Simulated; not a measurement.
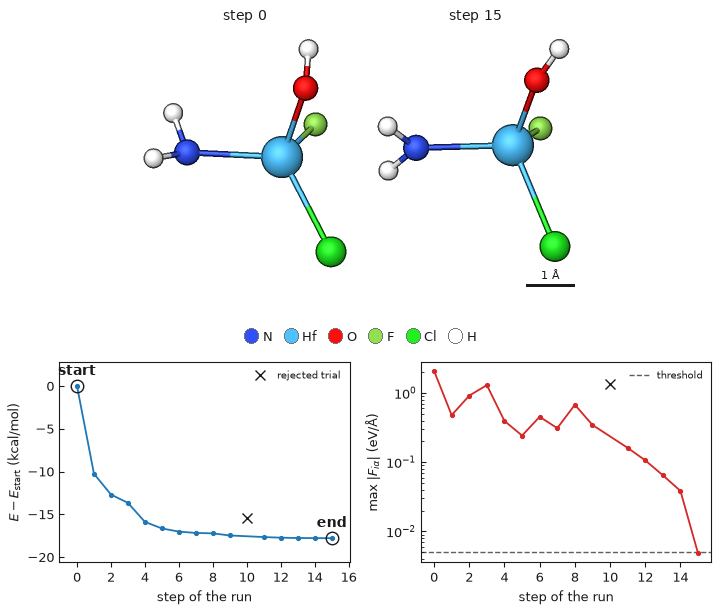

First and last geometry of a relaxation of HfNH3OClF, with the history of the run. The picture is a ball-and-stick view, seen face on.

The start comes from GFN2-xTB.

The calculation used RKS PBE0-D4/def2-TZVP. Set-up: force threshold 0.005 eV/Å; at most 150 steps.

Read the history and describe the run.

Answer. It converged. The largest move after the best rigid fit is that of an H atom, 1.25 Å. By element the largest moves are H 1.25 Å, F 0.45 Å, Hf 0.35 Å, O 0.18 Å, Cl 0.17 Å, N 0.10 Å. Among the contacts that change: Cl–Hf 2.255 → 2.370 Å, Hf–O 1.858 → 1.906 Å, F–Hf 1.881 → 1.911 Å, Hf–N 1.995 → 2.017 Å. Among the angles between lasting bonds that change: Hf–O–H 110.9° → 165.1°, O–Hf–F 96.6° → 113.7°, Hf–N–H 112.4° → 125.6°. Over 14 accepted moves (15 points after the start) the energy falls by 17.8 kcal/mol. The largest force component goes from 2.1 to 0.0048 eV/Å. The line search rejected the trial step at point 10 of the run, counted from 0.

A run of the PBE0-D4/def2-TZVP relaxation behind this (8 atoms in its input) took 45 s on 4 threads of Arm Neoverse V2. Launch command: `dft run in.yaml --threads 4 --pin off --events-out ev --progress --plain --max-ram 10444MiB`. The host was shared, so the time is rough. The program was a development build.
